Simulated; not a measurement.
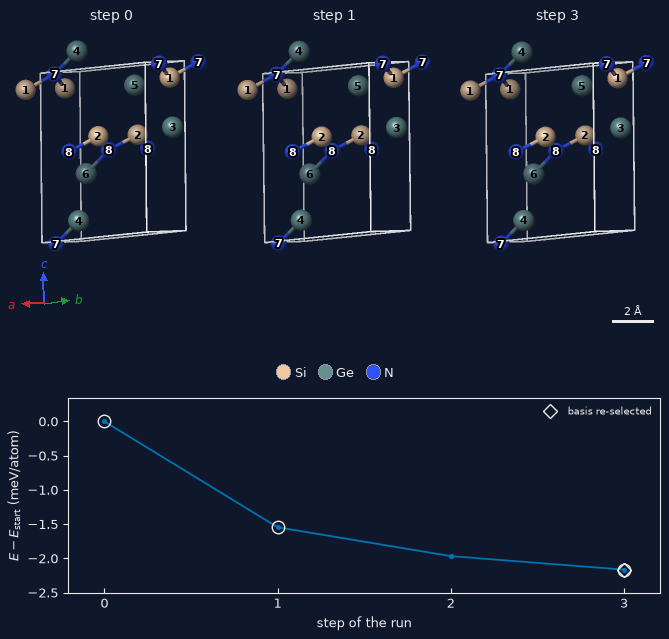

Frames of a relaxation of a crystal of SiGe2N (a generated structure, set up in P-1) (coarse preliminary run), marked on the history of the run. Style: ball-and-stick. Shown: the cell of the calculation, from a free direction.

All numbers below come from DFT PBE, scalar-relativistic, plane waves, PAW.

The input:
```yaml
crystal:
  lattice:
    - [-2.8564957446, 0.0656375676, 0.2061567022]
    - [0.5795606226, -6.4702042276, -0.3809911901]
    - [1.6718316129, -0.240900611, 8.368976759]
  atoms:
    - { symbol: Si, position: [0.2417461818, 0.948917272, 0.9067155804] }
    - { symbol: Si, position: [0.0082862279, 0.5510909727, 0.593285421] }
    - { symbol: Ge, position: [0.1195229721, 0.9271373074, 0.614959305] }
    - { symbol: Ge, position: [0.9105611102, 0.3189033594, 0.1091330362] }
    - { symbol: Ge, position: [0.130453109, 0.5728663553, 0.8850425458] }
    - { symbol: Ge, position: [0.3394418122, 0.1810876941, 0.3908602519] }
    - { symbol: "N", position: [0.8008627967, 0.0609664603, 0.987029362] }
    - { symbol: "N", position: [0.44912579, 0.4390305788, 0.5129744977] }
basis:
  ecutwfc: 420
kpoints:
  mp_grid: { grid: [6, 4, 2] }
hamiltonian:
  xc: pbe
scf:
  occupations: { method: gaussian, width: 0.1 }
  lower_state_search: "off"
output:
  forces: true
  stress: true
  eigenvalues: true
relax:
  adjacent_minimum: "off"
  f_tol: 0.04
  max_steps: 70
  cell: { stress_tol: 0.4 }
```

Launched with:
```bash
dft run input.yaml --threads 1 --pin off --max-ram 2560MiB --backend cpu --events-out ev --progress --plain --runs-dir out
```

Question: Describe the path.

Answer: The largest moves relative to the cell, 0.065 Å, are those of Ge4 and Ge6. Ge4 goes roughly along [3 −1 0]. By element the largest moves are Ge 0.065 Å, N 0.035 Å, Si 0.023 Å. The drawn cell changes as follows: a 2.865 → 2.863 Å (−0.1 %), b 6.507 → 6.630 Å (+1.9 %), c 8.538 → 8.467 Å (−0.8 %), α 90.7° → 90.5°, β 97.2° → 96.7°, γ 96.7° → 97.9°; the volume changes by +0.8 %. The space group stays P-1 (No. 2). After 2 accepted moves (3 points after the start) the energy has fallen by 2.2 meV per atom. The largest force component goes from 0.095 to 0.036 eV/Å. Pressure: 0.17 GPa at the start and −0.10 GPa at the end. At 1 point the geometry stayed and the basis and grid were re-selected for the new cell (energy shift of 0.2 meV per atom at most each time). Cost: 39 s on 1 thread of Intel(R) Xeon(R) 6975P-C (Granite Rapids), on a shared host, peak memory 0.48 GiB. From step 0 to 1: Ge atoms move most (0.03 Å), volume +0.4 %, energy −1.5 meV per atom. From step 1 to 3: Ge atoms move most (0.04 Å), volume +0.4 %, energy −0.6 meV per atom.

```json
{"step": "0", "E − E(0), meV/atom": "0.00", "largest force component, eV/Å": "0.0951", "pressure, GPa": "0.17", "volume, Å³/atom": "19.597", "note": ""}
{"step": "1", "E − E(0), meV/atom": "-1.54", "largest force component, eV/Å": "0.0671", "pressure, GPa": "-0.07", "volume, Å³/atom": "19.675", "note": ""}
{"step": "2", "E − E(0), meV/atom": "-1.97", "largest force component, eV/Å": "0.0365", "pressure, GPa": "-0.11", "volume, Å³/atom": "19.761", "note": ""}
{"step": "3", "E − E(0), meV/atom": "-2.16", "largest force component, eV/Å": "0.0362", "pressure, GPa": "-0.10", "volume, Å³/atom": "19.761", "note": "same geometry, new basis"}
```
